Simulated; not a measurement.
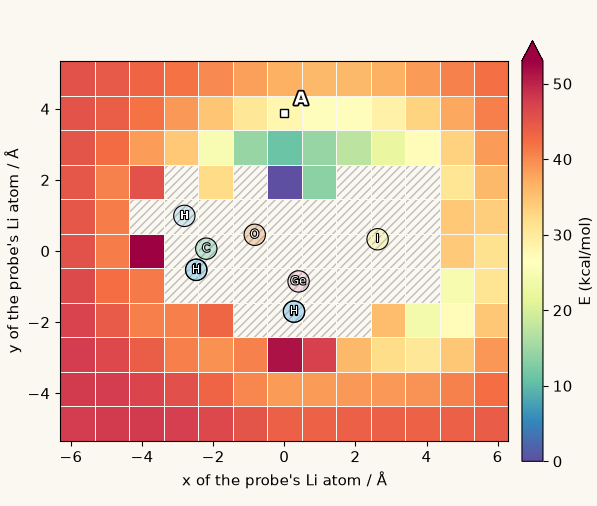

CH₅GeIO (SMILES C[O][GeH2][I]) with the probe Li+. The probe is moved over the molecule's main plane. Coordinates scanned: (1) x of the probe's Li atom; (2) y of the probe's Li atom. Nothing is relaxed (molecule and probe rigid). The scan uses a 13 × 11 grid. At 34 points there is no value (left out of the scan, as a rule where atoms come close). All energies are given in kcal/mol relative to the lowest grid point. Energies and slopes of some neighbouring points disagree (a jump in structure or state, or too coarse a mesh). Theory: RKS PBE-D4/def2-SVP.

The picture shows one coloured cell a grid point, labelled circles for the molecule's atoms, projected on the plane, one colour for all values above the top of the scale, hatched blanks where no value was computed, the point A.

Is A at rest? If not, where is it pushed?

A, at x of the probe's Li atom = 0.00 Å, y of the probe's Li atom = 3.88 Å, is not a stationary point. The computed force is 0.56 eV/Å in the plane, pointing down in the picture (components 0.07 and −0.55 eV/Å).

Time and hardware: the run behind this (10 atoms in its input) took 8.1 min of wall time on one thread of Intel Xeon Platinum 8488C (Sapphire Rapids). The command was `dft run input.yaml --threads 1 --pin off --max-ram 2560MiB --backend cpu --events-out ev --progress --plain --runs-dir out`. The host was shared, so the time is rough. The program was a development build.
